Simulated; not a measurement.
# Na3Mo: from a guess to a relaxed structure

The task: take a trial cell of Na3Mo to zero force and stress.

Program: an electronic-structure code. Level of theory: DFT PBE, scalar-relativistic, plane waves, PAW. These are calculated values, not measurements.

## Step 1: Starting point

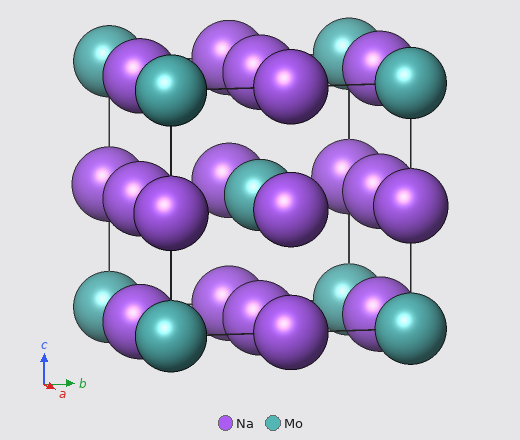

The starting structure, seen slightly off an axis (sodium purple, molybdenum teal). Atoms on the faces are drawn again on the opposite ones. The cell drawn here is the conventional one.

Coordinates:

```cif
data_structure
_symmetry_space_group_name_H-M 'P 1'
_symmetry_Int_Tables_number 1
_cell_length_a 4.8163
_cell_length_b 4.8163
_cell_length_c 4.8163
_cell_angle_alpha 109.471
_cell_angle_beta 109.471
_cell_angle_gamma 109.471
_cell_volume 86.00
loop_
_atom_site_label
_atom_site_type_symbol
_atom_site_fract_x
_atom_site_fract_y
_atom_site_fract_z
_atom_site_occupancy
Na1 Na 0.00000 0.50000 0.50000 1
Na2 Na 0.50000 0.00000 0.50000 1
Na3 Na 0.50000 0.50000 0.00000 1
Mo1 Mo 0.00000 0.00000 0.00000 1
```

The cell is invented: random cell by space group and Wyckoff sites (Im-3m, No. 229). Lengths come from tabulated atomic sizes and are only a guess.

## Step 2: The guess as it stands, on a coarse mesh

input.yaml reads:

```yaml
crystal:
  lattice:
    - [-2.78066473, 2.78066473, 2.78066473]
    - [2.78066473, -2.78066473, 2.78066473]
    - [2.78066473, 2.78066473, -2.78066473]
  atoms:
    - { symbol: Na, position: [0.0, 0.5, 0.5] }
    - { symbol: Na, position: [0.5, 0.0, 0.5] }
    - { symbol: Na, position: [0.5, 0.5, 0.0] }
    - { symbol: Mo, position: [0.0, 0.0, 0.0] }
basis:
  ecutwfc: 420
kpoints:
  mp_grid: { grid: [4, 4, 4] }
hamiltonian:
  xc: pbe
scf:
  occupations: { method: gaussian, width: 0.1 }
  lower_state_search: "off"
output:
  forces: true
  stress: true
  eigenvalues: true
```

Command:

```console
dft run input.yaml --threads 1 --pin off --max-ram 2048MiB --backend cpu --events-out ev --progress --plain --runs-dir out
```

The log of the run (excerpt; [...] marks lines left out):

```text
Warning: RAYON_NUM_THREADS=1 ignored (pool sized by the plan → 1); use --threads N
[...]
Pseudopotentials: kind: paw
Pseudopotential: Na, paw, valence charge 9, recommended cutoff 420 eV (normal), Na.paw
Pseudopotential: Mo, paw, valence charge 14, recommended cutoff 420 eV (normal), Mo.paw
Functional definition: PBE
[...]
Crystal: 4 atoms, lattice volume = 86.001 Å³
Basis set: ecut = 420 eV, 1721 PW (Γ), exchange–correlation on 72×72×72 points (8 copies of the dense FFT grid, shifted against one another)
Bands: 25, of which v1, the nominal top of the filled ones, is band 21 counted from 1 (20 counted from 0)
Symmetry: 48 space group operations
Space group: Im-3m (ITA 229), of the structure as read, at distance tolerance 4.4e-5 Å
[...]
SCF converged after 7 iterations
Free energy (F): -9408.412325 eV
[...]
E sigma→0 (E₀):  -9408.376946 eV
Entropy (-TS):   -0.070757 eV (-17.689 meV/atom)
Fermi energy:    6.493289 eV
[...]
--- Forces (eV/Å), atoms counted from 1 ---
  atom   1  Na     0.00000000    -0.00000000     0.00000000
  atom   2  Na     0.00000000    -0.00000000     0.00000000
  atom   3  Na     0.00000000    -0.00000000     0.00000000
  atom   4  Mo    -0.00000000     0.00000000     0.00000000
[...]
--- Stress (GPa, compression-positive) ---
        6.448506       0.000000      -0.000000
        0.000000       6.448506       0.000000
        0.000000       0.000000       6.448506
  P = ⅓ Tr σ = 6.4485 GPa (64.485 kbar)
--- Band table (eV; the first three rows and the last of 8) ---
[... band rows left out ...]
[...]
```

Run time: 0.74 s. Hardware: 1 thread of Intel Xeon 6975P-C (Granite Rapids), shared host; peak memory 0.36 GiB.

The probe gives pressure 6.4 GPa, largest force 0.00 eV/Å, gap on this mesh none (metal). A cheap, loose relaxation comes first.

## Step 3: A loose first relaxation

Changes to input.yaml since step 2:

```diff
@@ -23 +23,6 @@
   eigenvalues: true
+relax:
+  adjacent_minimum: "off"
+  f_tol: 0.04
+  max_steps: 70
+  cell: { stress_tol: 0.4 }
```

Command:

```console
dft run input.yaml --threads 1 --pin off --max-ram 2048MiB --backend cpu --events-out ev --progress --plain --runs-dir out
```

The log of the run:

```text
Warning: RAYON_NUM_THREADS=1 ignored (pool sized by the plan → 1); use --threads N
Engine: dft, x86_64-unknown-linux-gnu
[... 4 set-up lines as earlier in the session ...]
  parameter kappa = 0.804
  parameter beta = 0.06672455060314922
  exchange = pbe_x(kappa = kappa, mu = beta*pi^2/3)
  correlation = pbe_c(beta = beta)
Crystal: 4 atoms, lattice volume = 86.001 Å³
Basis set: ecut = 420 eV, 1721 PW (Γ), exchange–correlation on 72×72×72 points (8 copies of the dense FFT grid, shifted against one another)
Bands: 25, of which v1, the nominal top of the filled ones, is band 21 counted from 1 (20 counted from 0)
[... 2 set-up lines as earlier in the session ...]
k-points: 8 of 64
Non-local potential: Na, projectors of the file, l = 0: 3, l = 1: 2, l = 2: 1
Non-local potential: Mo, projectors of the file, l = 0: 3, l = 1: 2, l = 2: 2, l = 3: 1
PAW form: soft (Blöchl's): semilocal exchange-correlation on the pseudo side does not see the compensation charge
PAW one-centre angular grid: Na, 110 points (default); XC on 64 Gauss nodes
PAW one-centre angular grid: Mo, 590 points (default); XC on 64 Gauss nodes
Initial density: superposition of atomic densities (neutral atoms: chi_scale 0, normalization atom), corrected by the library's trained network
Initial wavefunctions: pseudopotential atomic-orbital guess
Functional: x = pbe(κ = 0.804, μ = 0.2195149727645171), c = pbe(β = 0.06672455060314922)
SCF iter   1: F=—  HF=-9408.420046 eV  |F-HF|=—  |Δ(HF+E_count)|=         —  Δρ=5.85e-3  dr2=7.16e-2  ethr=1.77e-3  ⟨swp⟩=4.6  Hψ=697  notcnv=0
preconditioner: auto → Kerker (q_TF=auto, 2.411 Å⁻¹)  [metal: Δε(μ)=0.031 eV  Ē_g=2.654 eV  σ=0.100 eV  W_gap=0.17  n_scr=18 (ndim 8)  ℏωp=12.0 eV  f_vac=0.000  D(μ)=13.98/eV (n_scr^D=224)]
SCF iter   2: F=—  HF=-9408.415094 eV  |F-HF|=—  |Δ(HF+E_count)|=   4.95e-3  Δρ=3.25e-3  dr2=2.31e-2  ethr=1.75e-4  ⟨swp⟩=1.0  Hψ=264  notcnv=0
SCF iter   3: F=—  HF=-9408.412410 eV  |F-HF|=—  |Δ(HF+E_count)|=   2.68e-3  Δρ=5.71e-4  dr2=4.88e-4  ethr=5.63e-5  ⟨swp⟩=2.0  Hψ=233  notcnv=0
SCF iter   4: F=—  HF=-9408.412328 eV  |F-HF|=—  |Δ(HF+E_count)|=   8.18e-5  Δρ=1.86e-4  dr2=2.90e-5  ethr=1.19e-6  ⟨swp⟩=3.0  Hψ=387  notcnv=0
SCF iter   5: F=—  HF=-9408.412325 eV  |F-HF|=—  |Δ(HF+E_count)|=   2.81e-6  Δρ=6.71e-5  dr2=4.26e-6  ethr=7.07e-8  ⟨swp⟩=2.0  Hψ=332  notcnv=0
SCF iter   6: F=—  HF=-9408.412325 eV  |F-HF|=—  |Δ(HF+E_count)|=   4.88e-7  Δρ=1.99e-5  dr2=4.63e-7  ethr=1.04e-8  ⟨swp⟩=2.6  Hψ=381  notcnv=0
SCF iter   7: F=-9408.412325 eV  HF=-9408.412325 eV  |F-HF|=7.63e-9  |Δ(HF+E_count)|=   3.48e-8  Δρ=5.29e-6  dr2=2.95e-8  ethr=2.44e-10  ⟨swp⟩=4.1  Hψ=617  notcnv=0
SCF 1 converged in 7 iterations: F = -9408.412325 eV  dr2 = 2.95e-8
relax step   1: F+E_penalty+E_count = -9408.41232458 eV  Δ(F+E_penalty+E_count) = +0.000e0 eV  max|allowed force component| = 1.767e-29 eV/Å  Δτ_max = 0.0000 Å  P = +6.449 GPa  Ω = 86.001 Å³  (7 SCF iters, dr2 threshold 1.00e-7 eV, accepted)
Crystal: 4 atoms, lattice volume = 99.202 Å³
Basis set: ecut = 420 eV, 1961 PW (Γ), exchange–correlation on 72×72×72 points (8 copies of the dense FFT grid, shifted against one another)
Initial density: handed on by an earlier stage of this run
Initial wavefunctions: those handed on with the density
iter 1 solved again at ethr=8.44e-4 eV; its pass at ethr=3.10e-3 eV (dr2=3.46e-1 eV) is discarded
SCF iter   1: F=—  HF=-9408.787111 eV  |F-HF|=—  |Δ(HF+E_count)|=         —  Δρ=1.21e-2  dr2=3.52e-1  ethr=8.44e-4  ⟨swp⟩=1.0  Hψ=965  notcnv=0
preconditioner: auto → Kerker (q_TF=auto, 2.355 Å⁻¹)  [metal: Δε(μ)=0.032 eV  Ē_g=2.403 eV  σ=0.100 eV  W_gap=0.18  n_scr=18 (ndim 8)  ℏωp=11.2 eV  f_vac=0.000  D(μ)=17.08/eV (n_scr^D=320)]
SCF iter   2: F=—  HF=-9408.751905 eV  |F-HF|=—  |Δ(HF+E_count)|=   3.52e-2  Δρ=5.73e-3  dr2=8.67e-2  ethr=8.44e-4  ⟨swp⟩=1.6  Hψ=212  notcnv=0
SCF iter   3: F=—  HF=-9408.741347 eV  |F-HF|=—  |Δ(HF+E_count)|=   1.06e-2  Δρ=8.40e-4  dr2=1.24e-3  ethr=2.11e-4  ⟨swp⟩=2.0  Hψ=229  notcnv=0
SCF iter   4: F=—  HF=-9408.741260 eV  |F-HF|=—  |Δ(HF+E_count)|=   8.69e-5  Δρ=2.59e-4  dr2=8.96e-5  ethr=3.01e-6  ⟨swp⟩=2.6  Hψ=366  notcnv=0
SCF iter   5: F=—  HF=-9408.741243 eV  |F-HF|=—  |Δ(HF+E_count)|=   1.66e-5  Δρ=8.03e-5  dr2=5.89e-6  ethr=2.19e-7  ⟨swp⟩=2.0  Hψ=301  notcnv=0
SCF iter   6: F=—  HF=-9408.741245 eV  |F-HF|=—  |Δ(HF+E_count)|=   1.35e-6  Δρ=2.65e-5  dr2=1.04e-6  ethr=9.76e-10  ⟨swp⟩=5.9  Hψ=886  notcnv=0
SCF iter   7: F=-9408.741245 eV  HF=-9408.741245 eV  |F-HF|=5.44e-10  |Δ(HF+E_count)|=   1.11e-7  Δρ=5.26e-6  dr2=3.61e-8  ethr=9.76e-10  ⟨swp⟩=4.5  Hψ=670  notcnv=0
SCF 2 converged in 7 iterations: F = -9408.741245 eV  dr2 = 3.61e-8
relax step   2: F+E_penalty+E_count = -9408.74124470 eV  Δ(F+E_penalty+E_count) = -3.289e-1 eV  max|allowed force component| = 1.524e-29 eV/Å  Δτ_max = 0.0000 Å  P = +2.018 GPa  Ω = 99.202 Å³  energy of the carried Pulay correction = -7.495e-4 eV  (7 SCF iters, dr2 threshold 4.00e-7 eV, accepted)
Crystal: 4 atoms, lattice volume = 106.643 Å³
Basis set: ecut = 420 eV, 2093 PW (Γ), exchange–correlation on 72×72×72 points (8 copies of the dense FFT grid, shifted against one another)
iter 1 solved again at ethr=3.16e-4 eV; its pass at ethr=3.10e-3 eV (dr2=1.29e-1 eV) is discarded
SCF iter   1: F=—  HF=-9408.812120 eV  |F-HF|=—  |Δ(HF+E_count)|=         —  Δρ=6.96e-3  dr2=1.30e-1  ethr=3.16e-4  ⟨swp⟩=1.0  Hψ=1003  notcnv=0
preconditioner: auto → Kerker (q_TF=auto, 2.326 Å⁻¹)  [metal: Δε(μ)=0.011 eV  Ē_g=2.214 eV  σ=0.100 eV  W_gap=0.06  n_scr=18 (ndim 8)  ℏωp=10.8 eV  f_vac=0.000  D(μ)=17.08/eV (n_scr^D=320)]
SCF iter   2: F=—  HF=-9408.800023 eV  |F-HF|=—  |Δ(HF+E_count)|=   1.21e-2  Δρ=3.23e-3  dr2=3.14e-2  ethr=3.16e-4  ⟨swp⟩=1.4  Hψ=204  notcnv=0
SCF iter   3: F=—  HF=-9408.796227 eV  |F-HF|=—  |Δ(HF+E_count)|=   3.80e-3  Δρ=4.73e-4  dr2=5.70e-4  ethr=7.67e-5  ⟨swp⟩=2.0  Hψ=229  notcnv=0
SCF iter   4: F=—  HF=-9408.796142 eV  |F-HF|=—  |Δ(HF+E_count)|=   8.50e-5  Δρ=1.62e-4  dr2=3.34e-5  ethr=1.39e-6  ⟨swp⟩=2.5  Hψ=306  notcnv=0
SCF iter   5: F=—  HF=-9408.796132 eV  |F-HF|=—  |Δ(HF+E_count)|=   1.01e-5  Δρ=5.25e-5  dr2=3.63e-6  ethr=8.16e-8  ⟨swp⟩=2.2  Hψ=336  notcnv=0
SCF iter   6: F=-9408.796132 eV  HF=-9408.796132 eV  |F-HF|=2.92e-8  |Δ(HF+E_count)|=   1.26e-7  Δρ=1.55e-5  dr2=3.83e-7  ethr=9.76e-10  ⟨swp⟩=5.5  Hψ=829  notcnv=0
SCF 3 converged in 6 iterations: F = -9408.796132 eV  dr2 = 3.83e-7
relax step   3: F+E_penalty+E_count = -9408.79613220 eV  Δ(F+E_penalty+E_count) = -5.489e-2 eV  max|allowed force component| = 1.527e-29 eV/Å  Δτ_max = 0.0000 Å  P = +0.437 GPa  Ω = 106.643 Å³  energy of the carried Pulay correction = -1.127e-3 eV  (6 SCF iters, dr2 threshold 4.00e-7 eV, accepted)
Crystal: 4 atoms, lattice volume = 109.440 Å³
Basis set: ecut = 420 eV, 2123 PW (Γ), exchange–correlation on 72×72×72 points (8 copies of the dense FFT grid, shifted against one another)
iter 1 solved again at ethr=4.09e-5 eV; its pass at ethr=3.10e-3 eV (dr2=1.68e-2 eV) is discarded
SCF iter   1: F=—  HF=-9408.801429 eV  |F-HF|=—  |Δ(HF+E_count)|=         —  Δρ=2.53e-3  dr2=1.83e-2  ethr=4.09e-5  ⟨swp⟩=1.0  Hψ=922  notcnv=0
preconditioner: auto → Kerker (q_TF=auto, 2.316 Å⁻¹)  [metal: Δε(μ)=0.012 eV  Ē_g=2.154 eV  σ=0.100 eV  W_gap=0.07  n_scr=18 (ndim 8)  ℏωp=10.6 eV  f_vac=0.000  D(μ)=17.05/eV (n_scr^D=248)]
SCF iter   2: F=—  HF=-9408.799834 eV  |F-HF|=—  |Δ(HF+E_count)|=   1.60e-3  Δρ=1.23e-3  dr2=4.96e-3  ethr=4.09e-5  ⟨swp⟩=1.4  Hψ=204  notcnv=0
SCF iter   3: F=—  HF=-9408.799275 eV  |F-HF|=—  |Δ(HF+E_count)|=   5.59e-4  Δρ=1.77e-4  dr2=7.12e-5  ethr=1.21e-5  ⟨swp⟩=2.0  Hψ=229  notcnv=0
SCF iter   4: F=—  HF=-9408.799265 eV  |F-HF|=—  |Δ(HF+E_count)|=   9.39e-6  Δρ=6.90e-5  dr2=7.50e-6  ethr=1.74e-7  ⟨swp⟩=3.0  Hψ=395  notcnv=0
SCF iter   5: F=—  HF=-9408.799264 eV  |F-HF|=—  |Δ(HF+E_count)|=   1.77e-6  Δρ=2.09e-5  dr2=6.64e-7  ethr=1.83e-8  ⟨swp⟩=2.1  Hψ=311  notcnv=0
SCF iter   6: F=-9408.799264 eV  HF=-9408.799264 eV  |F-HF|=8.83e-8  |Δ(HF+E_count)|=   3.31e-8  Δρ=8.77e-6  dr2=1.59e-7  ethr=9.76e-10  ⟨swp⟩=4.6  Hψ=676  notcnv=0
SCF 4 converged in 6 iterations: F = -9408.799264 eV  dr2 = 1.59e-7
relax step   4: F+E_penalty+E_count = -9408.79926353 eV  Δ(F+E_penalty+E_count) = -3.131e-3 eV  max|allowed force component| = 1.694e-29 eV/Å  Δτ_max = 0.0000 Å  P = -0.054 GPa  Ω = 109.440 Å³  energy of the carried Pulay correction = -1.262e-3 eV  (6 SCF iters, dr2 threshold 4.00e-7 eV, accepted)
Initial wavefunctions: pseudopotential atomic-orbital guess (no wavefunctions were taken with the density)
iter 1 solved again at ethr=8.52e-8 eV; its pass at ethr=3.10e-3 eV (dr2=3.49e-5 eV) is discarded
SCF iter   1: F=—  HF=-9408.799712 eV  |F-HF|=—  |Δ(HF+E_count)|=         —  Δρ=7.55e-4  dr2=2.80e-5  ethr=8.52e-8  ⟨swp⟩=3.0  Hψ=1194  notcnv=0
preconditioner: auto → Kerker (q_TF=auto, 2.316 Å⁻¹)  [metal: Δε(μ)=0.013 eV  Ē_g=2.149 eV  σ=0.100 eV  W_gap=0.07  n_scr=18 (ndim 8)  ℏωp=10.6 eV  f_vac=0.000  D(μ)=17.07/eV (n_scr^D=248)]
SCF iter   2: F=—  HF=-9408.804293 eV  |F-HF|=—  |Δ(HF+E_count)|=   4.58e-3  Δρ=3.73e-4  dr2=6.41e-6  ethr=6.83e-8  ⟨swp⟩=2.0  Hψ=359  notcnv=0
SCF iter   3: F=—  HF=-9408.805610 eV  |F-HF|=—  |Δ(HF+E_count)|=   1.32e-3  Δρ=9.97e-5  dr2=6.21e-7  ethr=1.56e-8  ⟨swp⟩=2.0  Hψ=361  notcnv=0
SCF iter   4: F=—  HF=-9408.805709 eV  |F-HF|=—  |Δ(HF+E_count)|=   9.95e-5  Δρ=1.51e-5  dr2=2.59e-7  ethr=1.52e-9  ⟨swp⟩=2.0  Hψ=362  notcnv=0
SCF iter   5: F=—  HF=-9408.805710 eV  |F-HF|=—  |Δ(HF+E_count)|=   8.36e-7  Δρ=5.32e-6  dr2=5.98e-8  ethr=6.31e-10  ⟨swp⟩=1.9  Hψ=215  notcnv=0
SCF iter   6: F=-9408.805710 eV  HF=-9408.805710 eV  |F-HF|=2.38e-10  |Δ(HF+E_count)|=   4.64e-8  Δρ=8.16e-7  dr2=1.27e-9  ethr=6.24e-12  ⟨swp⟩=3.0  Hψ=661  notcnv=0
SCF 5 converged in 6 iterations: F = -9408.805710 eV  dr2 = 1.27e-9
relax step   5: F+E_penalty+E_count = -9408.80571037 eV  Δ(F+E_penalty+E_count) = -6.447e-3 eV  max|allowed force component| = 1.822e-29 eV/Å  Δτ_max = 0.0000 Å  P = +0.100 GPa  Ω = 109.440 Å³  stress off target by 1.00e-1 GPa  SCF on the basis re-selected at this cell (its energy is not comparable with the rows above)  (6 SCF iters)
basis re-selected at this cell: Δ(F+E_penalty+E_count) = -6.447e-3 eV, ΔP = +0.154 GPa vs the last step (what re-selecting the basis moved, of the pressure what is left beyond the Pulay correction that the steps carried, after the strain that the cell walked since its last selection, with what the two solves' SCF thresholds leave and, on support functions, any second-order correction that the steps lacked; it is no measure of the basis error at this ecutwfc). This SCF's stress stands 1.00e-1 GPa from its target on what of the cell is left free (relax.cell.stress_tol is 4.00e-1 GPa) and its largest allowed force component is 1.82e-29 eV/Å (relax.f_tol is 4.00e-2 eV/Å): within both
SCF converged after 6 iterations
Free energy (F): -9408.805710 eV
Harris-Foulkes:  -9408.805710 eV  (|F-HF|=2.38e-10)
Internal energy: -9408.720394 eV  (E = F + TS)
E sigma→0 (E₀):  -9408.763052 eV
Entropy (-TS):   -0.085317 eV (-21.329 meV/atom)
Fermi energy:    4.450748 eV
--- Per-component energies (eV) ---
  E_band       = -898.933606
  E_kinetic    = 800.583282
  E_local      = -5446.171791  (includes V_loc(G=0)·N_el)
  E_nonlocal   = 494.797774
  E_hartree    = 1944.176380
  E_xc         = -294.578587
  E_vxc        = -371.340642  (∫ρ·V_xc dr)
  E_paw        = -3992.179251  (= ΣΔE_a)
  E_vpaw       = -265.155336  (= ΣTr[D̂ρ^β])
  E_aug_tail   = -0.000042  (compensation charges beyond the density's cutoff)
  E_ewald      = -2915.348158
  E_smearing   = -0.085317  (= −TS)
  E_closure    = -0.000000  (closes the sum)
  Σ components = -9408.805710   (vs F -9408.805710, Δ=0.00e0)
--- Forces (eV/Å), atoms counted from 1 ---
  atom   1  Na    -0.00000000    -0.00000000     0.00000000
  atom   2  Na     0.00000000    -0.00000000     0.00000000
  atom   3  Na     0.00000000    -0.00000000    -0.00000000
  atom   4  Mo     0.00000000    -0.00000000     0.00000000
  max |Σ_I F_I| component: 6.45e-29 eV/Å
--- Stress (GPa, compression-positive) ---
        0.100156       0.000000       0.000000
        0.000000       0.100156       0.000000
        0.000000       0.000000       0.100156
  P = ⅓ Tr σ = 0.1002 GPa (1.002 kbar)
--- Band table (eV; the first three rows and the last of 8) ---
  k-point 0: bands = ["-55.8709", "-47.7466", "-47.7305", "-47.7305", "-29.9852", "-29.9852", "-29.9852", "-19.7469", "-19.7469", "-19.7469", "-19.6459", "-19.6459", "-19.6459", "-19.6039", "-19.6039", "-19.6039", "0.8014", "4.2054", "4.2054", "4.2054", "4.4215", "4.4215", "8.7586", "8.7586", "8.7586"]
  k-point 1: bands = ["-55.8709", "-47.7446", "-47.7325", "-47.7305", "-29.9853", "-29.9851", "-29.9848", "-19.7472", "-19.7274", "-19.7259", "-19.6501", "-19.6476", "-19.6450", "-19.6243", "-19.6228", "-19.6048", "1.3527", "4.0460", "4.0831", "4.3951", "4.4391", "4.4439", "6.2062", "7.5998", "8.1814"]
  k-point 2: bands = ["-55.8708", "-47.7412", "-47.7359", "-47.7306", "-29.9854", "-29.9849", "-29.9844", "-19.7476", "-19.6823", "-19.6773", "-19.6768", "-19.6766", "-19.6473", "-19.6440", "-19.6423", "-19.6058", "2.5308", "3.3244", "3.9708", "4.3166", "4.4665", "4.7720", "4.7914", "6.7397", "7.6890"]
  k-point 7: bands = ["-55.8708", "-47.7411", "-47.7411", "-47.7254", "-29.9856", "-29.9856", "-29.9856", "-19.7503", "-19.7503", "-19.7503", "-19.6421", "-19.6421", "-19.6421", "-19.6056", "-19.6056", "-19.6056", "3.6245", "3.6245", "4.4992", "4.7135", "4.7135", "4.7135", "4.9934", "4.9934", "4.9934"]
--- Relaxed structure (4 steps of the walk, 4 accepted, 1 SCFs on fresh bases) ---
  F+E_penalty+E_count = -9408.80571037 eV   max|allowed force component| = 1.822e-29 eV/Å   (the final SCF, on the basis selected at the relaxed cell)
  cell:  # Å, volume = 109.4395 Å³
    - [-3.0132699694276637, 3.0132699694276637, 3.0132699694276637]
    - [3.0132699694276637, -3.0132699694276637, 3.0132699694276637]
    - [3.0132699694276637, 3.0132699694276637, -3.0132699694276637]
  atoms:
    - { symbol: Na, position: [-5.398257730709775e-34, 0.5, 0.5] }
    - { symbol: Na, position: [0.5, -1.6529837662039389e-34, 0.5] }
    - { symbol: Na, position: [0.5, 0.5, -3.073387888277093e-34] }
    - { symbol: Mo, position: [1.2986530187391717e-35, -4.292769700882564e-35, -3.499148411654866e-35] }
```

It took 3.9 s on 1 thread of Intel Xeon 6975P-C (Granite Rapids), shared host; peak memory 0.37 GiB.

Relaxation path:

| step | E - E(step 1) (eV/cell) | largest force component (eV/Å) | pressure (GPa) | volume (Å³) |
| --- | --- | --- | --- | --- |
| 1 | 0.0000 | 0.0000 | 6.45 | 86.00 |
| 2 | -0.3289 | 0.0000 | 2.02 | 99.20 |
| 3 | -0.3838 | 0.0000 | 0.44 | 106.64 |
| 4 | -0.3869 | 0.0000 | -0.05 | 109.44 |
| 5 | -0.3934 | 0.0000 | 0.10 | 109.44 |

Step 1 is the start. Step 5 repeats the geometry before it on a plane-wave basis chosen anew for that cell, so its energy need not be comparable with the rows above.

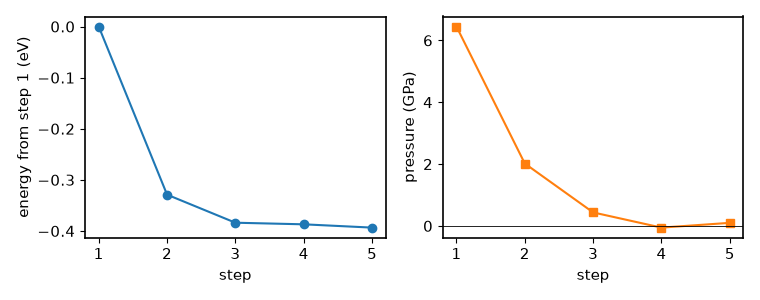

Energy and pressure along the relaxation.

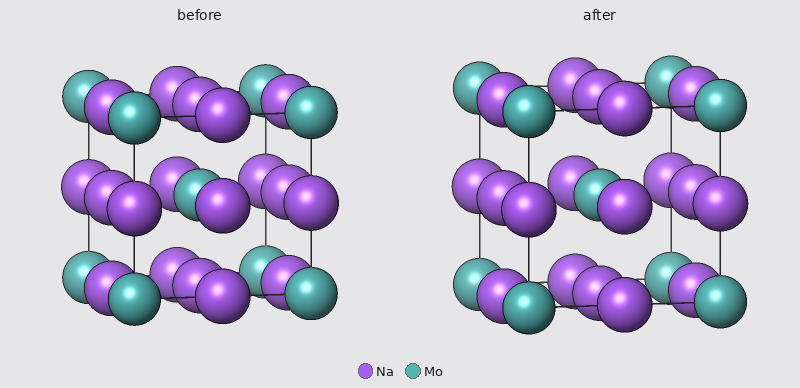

The structure before (left) and after (right) the relaxation, drawn at the same scale.

Lengths and angles in the start's conventional setting:

|  | before | after | change |
| --- | --- | --- | --- |
| a (Å) | 5.561 | 6.027 | +8.4 % |
| b (Å) | 5.561 | 6.027 | +8.4 % |
| c (Å) | 5.561 | 6.027 | +8.4 % |
| volume (Å³/atom) | 21.50 | 27.36 | +27.3 % |
| shortest distance (Å) | 2.781 | 3.013 | +8.4 % |
| space group (0.01 Å) | Im-3m | Im-3m | same |

Forces and stress were held to the start's 48 operations: a distortion of lower symmetry was not tested.

(Part 1 of 4 ends here.)
